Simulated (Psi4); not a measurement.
# DSD-PBEP86/6-311+G(d,p) (density fitting for correlation) run of C2H4O2 (acetic acid)

Aim: the vertical ionisation energy of C2H4O2 (acetic acid) at DSD-PBEP86/6-311+G** (density fitting for correlation), from 2 runs. 

The results are computed with Psi4 1.11.

2 further runs of the same task are left out: 1 that didn't finish, 1 set aside as unsound or not needed.

## 1. The molecule

C2H4O2 has 8 atoms, charge 0, and is taken as a singlet. SMILES: `CC(=O)O`. Geometry: relaxed at PBE0-D4/def2-TZVP. This is one conformer, not always the lowest.

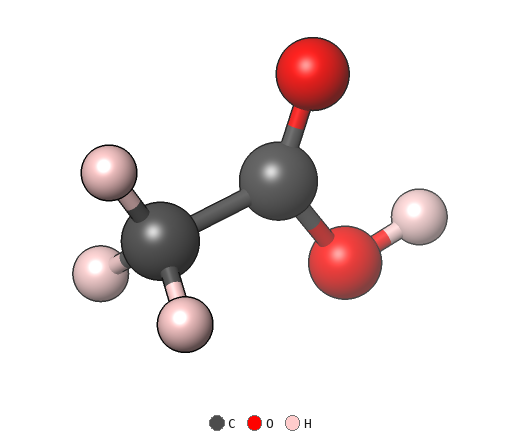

Viewed from a chosen angle; carbon dark grey, oxygen red, hydrogen pink.

## 2. The energy at DSD-PBEP86/6-311+G(d,p) (density fitting for correlation)

Contents of calc.inp:

```
memory 1.6 GB

molecule {
  0 1
  C     -0.014500     0.930100    -0.238800
  C      0.292500    -0.474400     0.172400
  O      1.373300    -0.900900     0.472400
  O     -0.812400    -1.243900     0.171800
  H     -0.453400     0.934500    -1.238300
  H     -0.751800     1.361000     0.441100
  H      0.897000     1.521400    -0.227000
  H     -0.530700    -2.127900     0.446200
  units angstrom
  symmetry c1
}

set puream true
set e_convergence 1e-09
set d_convergence 1e-08
set scf_type pk
set dft_radial_points 99
set dft_spherical_points 590
set num_frozen_docc 4

energy("dsd-pbep86/6-311+G**")
```

Started as:

```sh
$ psi4 calc.inp calc.out -n 1
```

calc.out:

```text
[...]
  Running in c1 symmetry.
[...]
  Nuclear repulsion =  121.695256622274343
[...]
  Multiplicity = 1
[...]
  Nalpha       = 16
  Nbeta        = 16
[...]
    Number of basis functions: 112
[...]
   @RKS iter   1:  -228.19471757787264   -5.59374e-01   5.89391e-03 ADIIS/DIIS
[...]
   @RKS iter  12:  -228.37474731068968   -1.98952e-12   3.03091e-09 DIIS
[...]
    Orbital Energies [Eh]
    ---------------------
    Doubly Occupied:
       1A    -20.115496     2A    -20.055549     3A    -11.014075
       4A    -10.874682     5A     -1.360421     6A     -1.258577
       7A     -0.946473     8A     -0.763335     9A     -0.642742
      10A     -0.624626    11A     -0.600637    12A     -0.531242
      13A     -0.524047    14A     -0.510735    15A     -0.439460
      16A     -0.403923
[...]
  @RKS Final Energy:  -228.37474731068968
   => Energetics <=
    Nuclear Repulsion Energy =            121.6952566222743428
    One-Electron Energy =                -552.7917837038912694
    Two-Electron Energy =                 211.1367552916624675
    DFT Exchange-Correlation Energy =      -8.4149755207352062
    Empirical Dispersion Energy =           0.0000000000000000
    VV10 Nonlocal Energy =                  0.0000000000000000
    Total Energy =                       -228.3747473106896848
[...]
 Multipole Moments:
 ------------------------------------------------------------------------------------
     Multipole            Electronic (a.u.)      Nuclear  (a.u.)        Total (a.u.)
 ------------------------------------------------------------------------------------
 L = 1.  Multiply by 2.5417464519 to convert [e a0] to [Debye]
 Dipole X            :          0.8423591           -1.5016879           -0.6593288
 Dipole Y            :         -3.0009897            3.2727274            0.2717377
 Dipole Z            :          0.9117505           -1.0977640           -0.1860135
 Magnitude           :                                                    0.7369918
[...]
```

Run time: 33 s. Hardware: 1 thread of Intel Xeon Platinum 8259CL at 2.50GHz (Skylake/Cascade Lake), shared host; peak memory 0.65 GiB.

## 3. The doublet cation, same level

Contents of calc.dat:

```
memory 1600 MB

molecule {
  1 2
  C     -0.014500     0.930100    -0.238800
  C      0.292500    -0.474400     0.172400
  O      1.373300    -0.900900     0.472400
  O     -0.812400    -1.243900     0.171800
  H     -0.453400     0.934500    -1.238300
  H     -0.751800     1.361000     0.441100
  H      0.897000     1.521400    -0.227000
  H     -0.530700    -2.127900     0.446200
  units angstrom
  symmetry c1
}

set {
  basis                6-311+G**
  reference            uks
  puream               true
  e_convergence        1e-09
  d_convergence        1e-08
  scf_type             pk
  dft_radial_points    99
  dft_spherical_points 590
  num_frozen_docc      4
  maxiter              100
}

E, wfn = energy("dsd-pbep86", return_wfn=True)
```

Started as:

```sh
$ psi4 -n 1 calc.dat calc.out
```

calc.out:

```text
[...]
  Running in c1 symmetry.
[...]
  Nuclear repulsion =  121.695256622274343
[...]
  Multiplicity = 2
[...]
  Nalpha       = 16
  Nbeta        = 15
[...]
    Number of basis functions: 112
[...]
   @UKS iter   1:  -227.87779964449351   -2.42456e-01   4.31020e-03 DIIS/ADIIS
[...]
   @UKS iter  17:  -228.00132214296178   -5.62750e-12   4.01131e-09 DIIS
[...]
   @S^2 Observed:                7.616687670E-01
[...]
    Orbital Energies [Eh]
    ---------------------
    Alpha Occupied:
       1A    -20.500638     2A    -20.405393     3A    -11.325764
       4A    -11.113978     5A     -1.738877     6A     -1.591868
       7A     -1.209534     8A     -1.048159     9A     -1.004843
      10A     -0.971812    11A     -0.922205    12A     -0.825651
      13A     -0.783141    14A     -0.776540    15A     -0.754560
      16A     -0.742628
    Alpha Virtual:
      17A     -0.190584    18A     -0.131597    19A     -0.091196
      20A     -0.070357    21A     -0.064894    22A     -0.049915
      23A     -0.034455    24A     -0.026591    25A     -0.005286
[...]
  @UKS Final Energy:  -228.00132214296178
   => Energetics <=
    Nuclear Repulsion Energy =            121.6952566222743428
    One-Electron Energy =                -543.2216525358014678
    Two-Electron Energy =                 201.8317974956237606
    DFT Exchange-Correlation Energy =      -8.3067237250583830
    Empirical Dispersion Energy =           0.0000000000000000
    VV10 Nonlocal Energy =                  0.0000000000000000
    Total Energy =                       -228.0013221429617829
[...]
 Multipole Moments:
 ------------------------------------------------------------------------------------
     Multipole            Electronic (a.u.)      Nuclear  (a.u.)        Total (a.u.)
 ------------------------------------------------------------------------------------
 L = 1.  Multiply by 2.5417464519 to convert [e a0] to [Debye]
 Dipole X            :          1.5405751           -1.5016879            0.0388872
 Dipole Y            :         -3.1934381            3.2727274            0.0792893
 Dipole Z            :          1.0844521           -1.0977640           -0.0133118
 Magnitude           :                                                    0.0893097
[...]
```

Run time: 61 s. Hardware: 1 thread of Intel Xeon Platinum 8259CL at 2.50GHz (Skylake/Cascade Lake), shared host; peak memory 0.66 GiB.

## 4. Summary of results

At DSD-PBEP86/6-311+G** (density fitting for correlation), 4 core orbitals frozen:

```
                                                                quantity          value
                                            singlet C2H4O2: total energy  -228.73686 Eh
                       singlet C2H4O2: HOMO energy (SCF part's orbitals)      -10.99 eV
                       singlet C2H4O2: LUMO energy (SCF part's orbitals)        1.22 eV
                     singlet C2H4O2: HOMO–LUMO gap (SCF part's orbitals)       12.21 eV
                                            doublet cation: total energy  -228.33569 Eh
doublet cation: HOMO energy (SCF part's orbitals) (highest over α and β)      -20.16 eV
 doublet cation: LUMO energy (SCF part's orbitals) (lowest over α and β)       -9.48 eV
                                                    doublet cation: ⟨S²⟩          0.762
                      vertical ionisation energy (to the doublet cation)      10.917 eV
```

What this shows: The vertical ionisation energy comes to 10.92 eV (1053 kJ/mol). −ε(HOMO) before ionisation, 10.99 eV, is 0.07 eV above this ionisation energy.
